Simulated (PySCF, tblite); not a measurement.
# C₃H₅Cl: changes of charge

What do calculations give for the changes of charge of C₃H₅Cl (`C=CCCl`)?

Computed with tblite 0.8.0 and PySCF 2.14.0 and routines of our own; the level stands in each step. Atoms count from 0.

## 1. The starting structure

9 atoms, charge 0, multiplicity 1; geometry from: start built from the parent or by distance geometry.

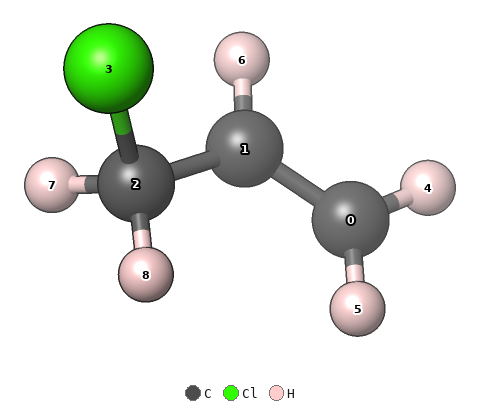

The starting geometry (carbon dark grey, chlorine green, hydrogen pink).

## 2. Relaxing the molecule with GFN2-xTB

What the job is given:

```
{"job": {"kind": "relax", "xc": "GFN2-xTB", "basis": "xTB"}, "charge": 0, "multiplicity": 1}
C      1.411100    -0.332700    -0.000400
C      0.295300     0.461200    -0.073500
C     -1.081500    -0.062500    -0.114200
Cl    -2.011200     0.536300     1.273300
H      2.384400     0.107500     0.063400
H      1.314700    -1.411900     0.004400
H      0.433800     1.539000    -0.065300
H     -1.582700     0.329800    -1.012400
H     -1.136900    -1.154700    -0.125700
```

Command:

```bash
$ OMP_NUM_THREADS=1 python redox_run.py task.json out
```

One launch serves the whole session: the jobs run in the order shown.

Output:

```text
step      E/eV     max force
  0    -366.78760    3.073
  1    -366.83244    2.546
  2    -366.87848    0.293
  3    -366.88202    0.144
  4    -366.88424    0.083
  5    -366.88470    0.066
  6    -366.88550    0.052
  7    -366.88564    0.039
  8    -366.88576    0.030
  9    -366.88585    0.034
 10    -366.88595    0.032
 11    -366.88602    0.031
 12    -366.88610    0.028
 13    -366.88617    0.024
 14    -366.88623    0.019
 15    -366.88628    0.020
 16    -366.88632    0.024
 17    -366.88635    0.018
 18    -366.88638    0.012
 19    -366.88640    0.012
 20    -366.88642    0.016
 21    -366.88645    0.018
 22    -366.88647    0.013
 23    -366.88649    0.012
 24    -366.88650    0.012
 25    -366.88652    0.017
 26    -366.88655    0.018
 27    -366.88657    0.019
 28    -366.88661    0.022
 29    -366.88665    0.032
 30    -366.88673    0.043
 31    -366.88681    0.042
 32    -366.88689    0.030
 33    -366.88694    0.022
 34    -366.88698    0.024
 35    -366.88704    0.028
 36    -366.88708    0.022
 37    -366.88710    0.013
 38    -366.88711    0.010
 39    -366.88711    0.009
```

The steps of the relaxation: (not every step is listed)

```csv
step,energy from step 0 (eV),largest force (eV/Å)
0,0.0000,3.0726
1,-0.0448,2.5464
2,-0.0909,0.2927
3,-0.0944,0.1443
4,-0.0966,0.0832
5,-0.0971,0.0656
6,-0.0979,0.0522
7,-0.0980,0.0390
8,-0.0982,0.0295
10,-0.0983,0.0316
12,-0.0985,0.0279
14,-0.0986,0.0192
16,-0.0987,0.0235
18,-0.0988,0.0118
20,-0.0988,0.0160
22,-0.0989,0.0135
24,-0.0989,0.0124
26,-0.0990,0.0181
28,-0.0990,0.0222
30,-0.0991,0.0426
32,-0.0993,0.0299
34,-0.0994,0.0242
35,-0.0994,0.0280
36,-0.0995,0.0216
37,-0.0995,0.0130
38,-0.0995,0.0099
39,-0.0995,0.0085
```

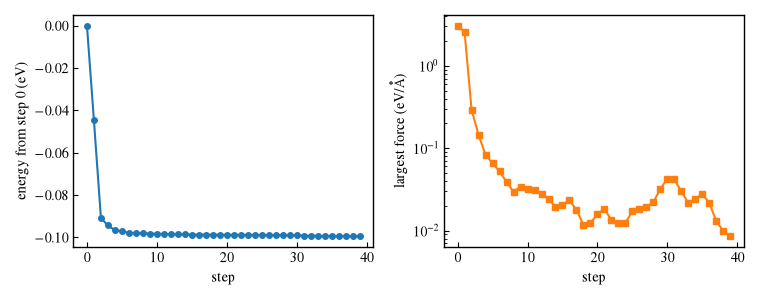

Energy and largest force along the relaxation.

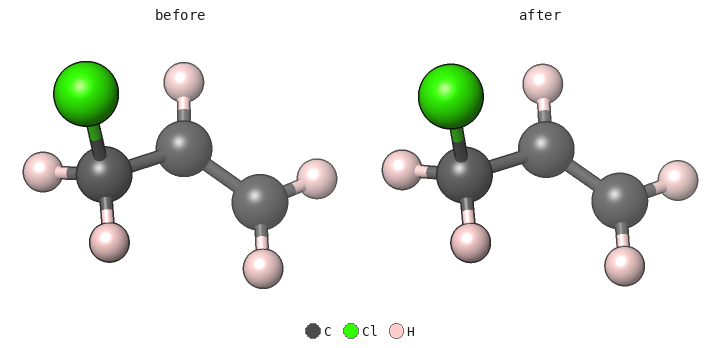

Before and after, at one scale.

Close pairs (by a distance rule), those that changed most:

| bond | before (Å) | after (Å) | change (Å) |
| --- | --- | --- | --- |
| C0–C1 | 1.371 | 1.321 | -0.051 |
| C2–Cl3 | 1.774 | 1.800 | +0.026 |
| C1–C2 | 1.474 | 1.487 | +0.013 |
| C2–H7 | 1.101 | 1.090 | -0.011 |
| C0–H4 | 1.070 | 1.076 | +0.006 |
| C0–H5 | 1.084 | 1.078 | -0.006 |
| C1–H6 | 1.087 | 1.081 | -0.005 |
| C2–H8 | 1.094 | 1.089 | -0.004 |

The next job starts from the end point, and lists it.

## 3. Infrared spectrum with GFN2-xTB

What the job is given:

```
{"job": {"kind": "ir", "xc": "GFN2-xTB", "basis": "xTB"}, "charge": 0, "multiplicity": 1}
C      1.382137    -0.320550     0.022570
C      0.321824     0.458895    -0.086704
C     -1.073523    -0.050649    -0.149665
Cl    -1.976675     0.481217     1.313598
H      2.379163     0.081635     0.065534
H      1.295767    -1.393943     0.064937
H      0.424579     1.534873    -0.115525
H     -1.616034     0.359738    -1.001785
H     -1.110115    -1.139228    -0.163317
```

Output:

```text
mode    cm-1     km/mol
  1      79.6      0.34
  2     267.8      2.11
  3     403.2      1.60
  4     593.5      8.20
  5     739.2      1.73
  6     885.0      3.85
  7     907.1      8.71
  8     954.8      1.61
  9    1017.4     19.90
 10    1083.4      2.80
 11    1169.1      1.18
 12    1213.9     19.16
 13    1283.7      1.27
 14    1401.5      0.22
 15    1432.3      1.87
 16    1708.6      3.17
 17    2972.4      2.93
 18    2991.1      3.85
 19    3073.9     11.53
 20    3103.6     15.06
 21    3136.7     29.33
ZPE 181.939  H(298)-E 197.319  G(298)-E 108.351 kJ/mol  S 298.40 J/(mol K)
```

The strongest bands and the atoms that carry them (share of the mass-weighted mode):

| cm⁻¹ | km/mol | atoms |
| --- | --- | --- |
| 594 | 8.2 | C1 21 %, H4 21 %, Cl3 16 %, C2 15 % |
| 885 | 3.9 | H7 21 %, H8 19 %, C2 17 %, H5 12 % |
| 907 | 8.7 | H4 53 %, C0 17 % |
| 1017 | 19.9 | H6 49 %, H5 40 % |
| 1214 | 19.2 | H8 46 %, H7 32 %, C2 12 % |
| 3074 | 11.5 | H6 90 % |
| 3104 | 15.1 | H5 73 %, H4 21 % |
| 3137 | 29.3 | H4 71 %, H5 18 % |

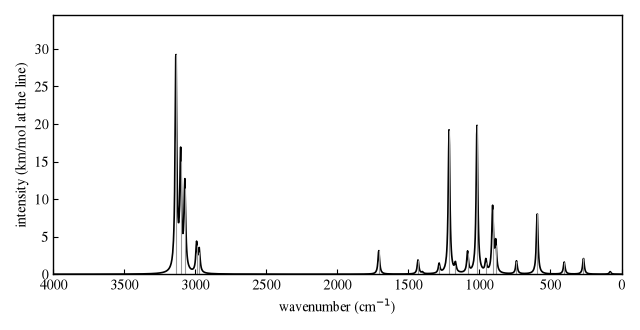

The infrared spectrum from these modes, unscaled. Lines are broadened to a width of 14 cm⁻¹ (Lorentzian).

## 4. Optimising the geometry at PBE0-D3(BJ)/ma-def2-SVP

Settings changed since step 3:

```diff
@@ -1,2 +1,2 @@
-{"job": {"kind": "ir", "xc": "GFN2-xTB", "basis": "xTB"}, "charge": 0, "multiplicity": 1}
+{"job": {"xc": "PBE0", "basis": "ma-def2-SVP", "d3": "d3bj", "grid": 1, "kind": "geom"}, "charge": 0, "multiplicity": 1}
 C      1.382137    -0.320550     0.022570
```

Output:

```text
step   0  E = -576.98735101  max force = 0.014236
step   1  E = -576.98840632  max force = 0.002390
step   2  E = -576.98842309  max force = 0.000199
step   3  E = -576.98842409  max force = 0.000132
optimisation converged
```

Run time: 9.7 s. Hardware: 1 thread of Arm Neoverse V1, shared host.

The steps of the relaxation:

```
step  energy from step 0 (eV)  largest force component (eV/Å)
   0                   0.0000                          0.7320
   1                  -0.0287                          0.1229
   2                  -0.0292                          0.0102
   3                  -0.0292                          0.0068
```

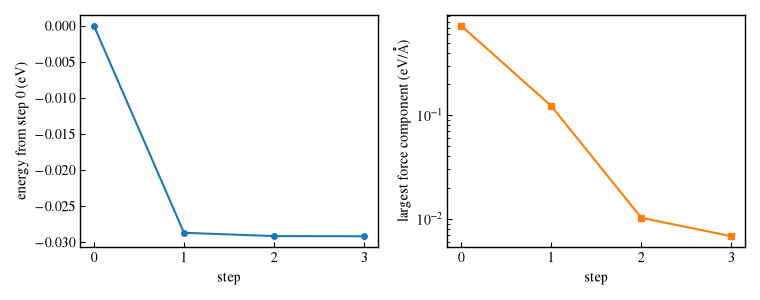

Energy and force, step by step.

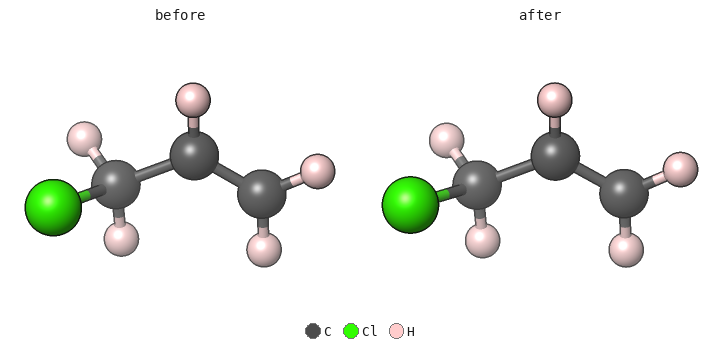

Before and after, at one scale.

Close pairs (by a distance rule), those that changed most:

```
  bond  before (Å)  after (Å)  change (Å)
 C0–H5       1.078      1.095      +0.017
 C0–H4       1.076      1.093      +0.017
 C1–H6       1.081      1.096      +0.015
 C0–C1       1.321      1.335      +0.014
 C2–H7       1.090      1.099      +0.009
 C2–H8       1.089      1.098      +0.009
C2–Cl3       1.800      1.805      +0.005
 C1–C2       1.487      1.487      -0.000
```

The end geometry stands in the next job.

```csv
at the end point,value
point group (found at 0.08 Å tolerance),C1
"rotational constants (GHz, main isotopes)","21.549, 2.785, 2.703"
dipole moment (D),2.12
```

## 5. Harmonic vibrations (C3H5Cl): PBE0-D3(BJ)/ma-def2-SVP

What the job is given:

```
{"job": {"xc": "PBE0", "basis": "ma-def2-SVP", "d3": "d3bj", "grid": 2, "kind": "hessian"}, "charge": 0, "multiplicity": 1}
C      1.393757    -0.324900     0.007648
C      0.318208     0.461976    -0.064141
C     -1.076236    -0.050004    -0.126344
Cl    -2.046121     0.517273     1.285759
H      2.403493     0.092482     0.031548
H      1.304619    -1.415439     0.043701
H      0.434460     1.551656    -0.086322
H     -1.607107     0.320279    -1.014758
H     -1.110603    -1.147291    -0.117667
```

Output:

```text
coarse grid: 7984 points
cycle   1  E = -576.9066854685  dE =  2.211e-01  |g| = 2.503e-01  |ddm| = 3.148e+00
cycle   2  E = -576.9077267733  dE = -1.041e-03  |g| = 2.581e-01  |ddm| = 7.421e-01
cycle   3  E = -576.9249815451  dE = -1.725e-02  |g| = 4.642e-02  |ddm| = 3.638e-01
cycle   4  E = -576.9254205035  dE = -4.390e-04  |g| = 2.398e-02  |ddm| = 6.722e-02
cycle   5  E = -576.9255659830  dE = -1.455e-04  |g| = 5.924e-03  |ddm| = 2.973e-02
cycle   6  E = -576.9255744351  dE = -8.452e-06  |g| = 1.024e-03  |ddm| = 7.101e-03
final grid: 72232 points
cycle   7  E = -576.9884192391  dE = -1.483e-05  |g| = 4.860e-03  |ddm| = 2.441e-02
cycle   8  E = -576.9884169236  dE =  2.315e-06  |g| = 5.725e-03  |ddm| = 1.167e-02
cycle   9  E = -576.9884257210  dE = -8.797e-06  |g| = 1.067e-03  |ddm| = 7.425e-03
cycle  10  E = -576.9884260162  dE = -2.952e-07  |g| = 1.687e-04  |ddm| = 1.410e-03
cycle  11  E = -576.9884260235  dE = -7.347e-09  |g| = 4.551e-05  |ddm| = 3.306e-04
cycle  12  E = -576.9884260241  dE = -5.407e-10  |g| = 1.397e-05  |ddm| = 7.361e-05
cycle  13  E = -576.9884260241  dE = -4.343e-11  |g| = 2.726e-06  |ddm| = 1.920e-05
converged SCF energy = -576.9884260241

mode    cm-1
  1     107.7
  2     286.1
  3     403.8
  4     609.4
  5     762.4
  6     896.3
  7     958.4
  8     960.6
  9    1021.7
 10    1113.2
 11    1218.5
 12    1265.9
 13    1308.3
 14    1421.3
 15    1460.1
 16    1735.1
 17    3105.2
 18    3162.4
 19    3178.5
 20    3193.0
 21    3268.6
ZPE 188.031  H(298)-E 203.094  G(298)-E 114.683 kJ/mol  S 296.53 J/(mol K)
```

Run time: 86 s. Hardware: 1 thread of Arm Neoverse V1, shared host; peak memory 1.5 GiB.

Zero-point energy 188.03 kJ/mol (xTB gave 181.94).

## 6. Single point (C3H5Cl): wB97X-D3(BJ)/ma-def2-TZVP

Geometry: PBE0-D3(BJ)/ma-def2-SVP.

Settings changed since step 5:

```diff
@@ -1,2 +1,2 @@
-{"job": {"xc": "PBE0", "basis": "ma-def2-SVP", "d3": "d3bj", "grid": 2, "kind": "hessian"}, "charge": 0, "multiplicity": 1}
+{"job": {"kind": "sp", "xc": "wB97X", "basis": "ma-def2-TZVP", "d3": "d3bj", "grid": 2}, "charge": 0, "multiplicity": 1}
 C      1.393757    -0.324900     0.007648
```

Output:

```text
coarse grid: 7984 points
cycle   1  E = -577.6082598690  dE =  3.738e-01  |g| = 3.264e-01  |ddm| = 2.044e+00
cycle   2  E = -577.6240715506  dE = -1.581e-02  |g| = 2.826e-01  |ddm| = 5.406e-01
cycle   3  E = -577.6416199168  dE = -1.755e-02  |g| = 3.271e-02  |ddm| = 2.143e-01
cycle   4  E = -577.6419550130  dE = -3.351e-04  |g| = 1.735e-02  |ddm| = 5.524e-02
cycle   5  E = -577.6420359161  dE = -8.090e-05  |g| = 5.446e-03  |ddm| = 1.977e-02
cycle   6  E = -577.6420460627  dE = -1.015e-05  |g| = 1.222e-03  |ddm| = 9.980e-03
cycle   7  E = -577.6420468167  dE = -7.540e-07  |g| = 4.500e-04  |ddm| = 4.217e-03
final grid: 72232 points
cycle   8  E = -577.6291968146  dE = -3.250e-05  |g| = 4.784e-03  |ddm| = 3.659e-02
cycle   9  E = -577.6291985273  dE = -1.713e-06  |g| = 2.232e-03  |ddm| = 4.794e-03
cycle  10  E = -577.6291990892  dE = -5.619e-07  |g| = 1.732e-04  |ddm| = 1.605e-03
cycle  11  E = -577.6291990989  dE = -9.688e-09  |g| = 8.063e-05  |ddm| = 3.341e-04
converged SCF energy = -577.6291990989
```

It took 4.8 s on 1 thread of Arm Neoverse V1, shared host.

## 7. Single point (C₃H₅Cl+ (doublet)): wB97X-D3(BJ)/ma-def2-TZVP

Geometry: PBE0-D3(BJ)/ma-def2-SVP, that of another charge or spin state.

Settings changed since step 6:

```diff
@@ -1,2 +1,2 @@
-{"job": {"kind": "sp", "xc": "wB97X", "basis": "ma-def2-TZVP", "d3": "d3bj", "grid": 2}, "charge": 0, "multiplicity": 1}
+{"job": {"kind": "sp", "xc": "wB97X", "basis": "ma-def2-TZVP", "d3": "d3bj", "grid": 2}, "charge": 1, "multiplicity": 2}
 C      1.393757    -0.324900     0.007648
```

Output:

```text
final grid: 72232 points
cycle   1  E = -577.2509900236  dE = -1.249e-09  |g| = 1.320e-05  |ddm| = 4.940e-05
converged SCF energy = -577.2509900236
```

Wall time 38 s (1 thread of Arm Neoverse V1, shared host); peak memory 0.67 GiB.

## 8. Geometry optimisation with GFN2-xTB

This step treats C₃H₅Cl+ (doublet), labelled `[CH2][CH+]CCl` (the label fixes atoms and charge, not where charge and spin sit).

What the job is given:

```
{"job": {"kind": "relax", "xc": "GFN2-xTB", "basis": "xTB"}, "charge": 1, "multiplicity": 2}
C      1.410000    -0.331000     0.002400
C      0.307500     0.470600    -0.087200
C     -1.058800    -0.057600    -0.123200
Cl    -2.048600     0.531900     1.265200
H      2.400300     0.088600     0.042900
H      1.293600    -1.417200     0.034900
H      0.434900     1.557500    -0.097300
H     -1.595700     0.329300    -1.009700
H     -1.101600    -1.154100    -0.118900
```

Output:

```text
step      E/eV     max force
  0    -352.54330    0.844
  1    -352.55954    0.372
  2    -352.56677    0.241
  3    -352.57234    0.206
  4    -352.57509    0.225
  5    -352.57868    0.184
  6    -352.58079    0.161
  7    -352.58381    0.163
  8    -352.58696    0.187
  9    -352.59194    0.269
 10    -352.59988    0.358
 11    -352.61230    0.452
 12    -352.62848    0.439
 13    -352.64459    0.278
 14    -352.65275    0.216
 15    -352.65764    0.248
 16    -352.66443    0.291
 17    -352.67380    0.335
 18    -352.67423    0.361
 19    -352.68377    0.213
 20    -352.68772    0.186
 21    -352.69231    0.133
 22    -352.69405    0.151
 23    -352.69930    0.276
 24    -352.70244    0.256
 25    -352.70656    0.134
 26    -352.70819    0.094
 27    -352.70943    0.086
 28    -352.71026    0.076
 29    -352.71104    0.100
 30    -352.71161    0.054
 31    -352.71213    0.044
 32    -352.71224    0.040
 33    -352.71239    0.030
 34    -352.71254    0.035
 35    -352.71263    0.037
 36    -352.71273    0.035
 37    -352.71283    0.038
 38    -352.71295    0.033
 39    -352.71306    0.030
 40    -352.71315    0.029
 41    -352.71323    0.037
 42    -352.71334    0.045
 43    -352.71352    0.051
 44    -352.71375    0.055
 45    -352.71396    0.038
 46    -352.71408    0.019
 47    -352.71413    0.025
 48    -352.71417    0.020
 49    -352.71419    0.015
 50    -352.71422    0.011
 51    -352.71423    0.009
```

Step by step: (not every step is listed)

```
step  energy from step 0 (eV)  largest force (eV/Å)
   0                   0.0000                0.8437
   1                  -0.0162                0.3723
   2                  -0.0235                0.2410
   3                  -0.0290                0.2057
   4                  -0.0318                0.2253
   5                  -0.0354                0.1843
   6                  -0.0375                0.1613
   7                  -0.0405                0.1632
   8                  -0.0437                0.1867
  11                  -0.0690                0.4518
  14                  -0.1095                0.2158
  17                  -0.1305                0.3346
  20                  -0.1444                0.1864
  23                  -0.1560                0.2755
  26                  -0.1649                0.0942
  29                  -0.1677                0.1003
  32                  -0.1689                0.0396
  35                  -0.1693                0.0368
  38                  -0.1696                0.0330
  41                  -0.1699                0.0366
  44                  -0.1705                0.0554
  46                  -0.1708                0.0194
  47                  -0.1708                0.0252
  48                  -0.1709                0.0201
  49                  -0.1709                0.0150
  50                  -0.1709                0.0109
  51                  -0.1709                0.0088
```

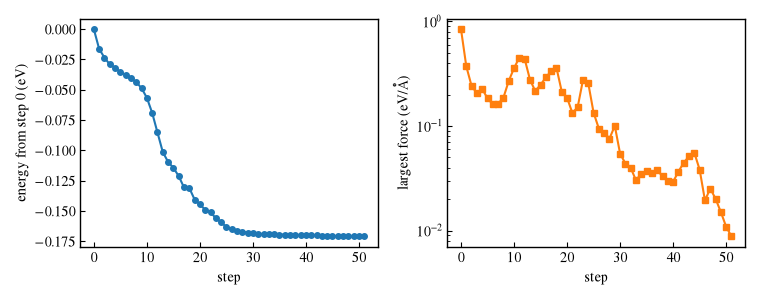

Energy and force, step by step.

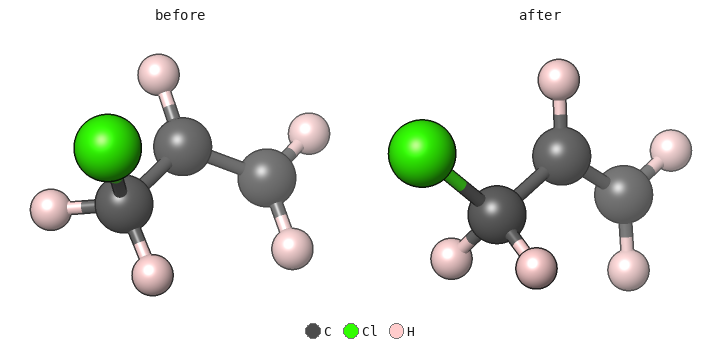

Before and after, at one scale.

Distances of close pairs at the start and the end, largest changes first:

| bond | before (Å) | after (Å) | change (Å) |
| --- | --- | --- | --- |
| C2–Cl3 | 1.804 | 1.758 | -0.046 |
| C0–H5 | 1.093 | 1.080 | -0.013 |
| C0–C1 | 1.366 | 1.353 | -0.013 |
| C1–H6 | 1.094 | 1.084 | -0.011 |
| C2–H8 | 1.097 | 1.106 | +0.009 |
| C1–C2 | 1.465 | 1.470 | +0.005 |
| C0–H4 | 1.076 | 1.079 | +0.003 |
| C2–H7 | 1.106 | 1.107 | +0.000 |

The end geometry stands in the next job.

[end of part 1 of 4]
